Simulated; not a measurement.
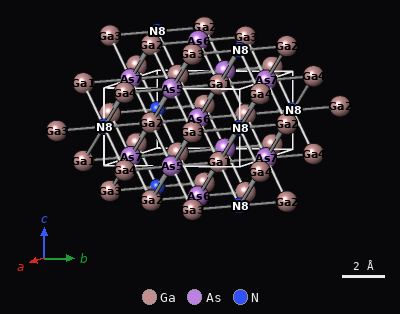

Crystalline Ga4As3N (a generated structure, set up in Cmmm) (coarse preliminary run), before the relaxation. A ball-and-stick model of the cell of the calculation, seen slightly off an axis.

Method: DFT PBE, scalar-relativistic, plane waves, PAW.

Input file:
```yaml
crystal:
  lattice:
    - [3.80725825, -5.38427625, 0.0]
    - [3.80725825, 5.38427625, 0.0]
    - [0.0, 0.0, 3.80725825]
  atoms:
    - { symbol: Ga, position: [0.75, 0.75, 0.0] }
    - { symbol: Ga, position: [0.75, 0.25, 0.5] }
    - { symbol: Ga, position: [0.25, 0.75, 0.5] }
    - { symbol: Ga, position: [0.25, 0.25, 0.0] }
    - { symbol: As, position: [0.0, 0.5, 0.0] }
    - { symbol: As, position: [0.5, 0.5, 0.5] }
    - { symbol: As, position: [0.5, 0.0, 0.0] }
    - { symbol: "N", position: [0.0, 0.0, 0.5] }
basis:
  ecutwfc: 420
kpoints:
  mp_grid: { grid: [4, 4, 4] }
hamiltonian:
  xc: pbe
scf:
  occupations: { method: gaussian, width: 0.1 }
  lower_state_search: "off"
output:
  forces: true
  stress: true
  eigenvalues: true
relax:
  adjacent_minimum: "off"
  f_tol: 0.04
  max_steps: 70
  cell: { stress_tol: 0.4 }
```

Run as
```bash
dft run input.yaml --threads 1 --pin off --max-ram 2560MiB --backend cpu --events-out ev --progress --plain --runs-dir out
```

**Predict the outcome.**

The largest moves relative to the cell, 0.59 Å, are those of Ga1 and Ga4. Ga1 goes along [1 1 0]. As and N stay in place. The volume changes by −6.6 %, with a = b 6.594 → 7.129 Å (+8.1 %), c 3.807 → 3.111 Å (−18.3 %), γ 109.5° → 112.7°. Some distances before and after: Ga2–N8 2.692 → 3.467 Å, As5–As5 3.807 → 3.111 Å, Ga1–N8 2.692 → 2.083 Å, Ga1–As5 2.692 → 3.026 Å. Among the angles between lasting bonds that change: As6–Ga4–As6 90.0° → 62.5°, Ga1–As6–Ga1 90.0° → 62.5°, Ga1–As6–Ga4 90.0° → 117.5°. The space group stays Cmmm (No. 65). Over 16 accepted moves (19 points after the start) the energy falls by 1.852 eV per cell of the calculation. Largest force component: 1.4 eV/Å at the start, 0.011 eV/Å at the end. Pressure: −6.20 GPa at the start and 0.05 GPa at the end. The line search rejected the trial steps at points 8, 9 of the run, counted from 0. The SCF was repeated once at an unchanged geometry on a basis and grid sized afresh for the cell, which shifted the energy by 13.8 meV per cell of the calculation at most.

Final geometry:

```
CELL_PARAMETERS angstrom
3.94986 -5.93492 0.00000
3.94986 5.93492 0.00000
0.00000 0.00000 3.11102
ATOMIC_POSITIONS crystal
Ga 0.82468 0.82468 0.00000
Ga 0.70789 0.29211 0.50000
Ga 0.29211 0.70789 0.50000
Ga 0.17532 0.17532 0.00000
As 0.00000 0.50000 0.00000
As 0.50000 0.50000 0.50000
As 0.50000 0.00000 0.00000
N 0.00000 0.00000 0.50000
```

The end point in the same view:

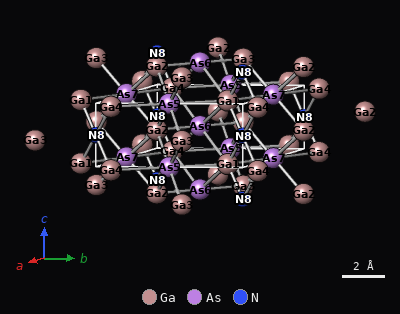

Limits of the set-up: the k-point mesh may be coarse for a cell with partly filled bands.

Cost: the PBE cell relaxation behind this (8 atoms in its input) took 4.5 min of wall time on one thread of Intel Xeon Platinum 8488C (Sapphire Rapids), with a peak memory of 0.57 GiB. The host was shared with other jobs. The program was a development build.
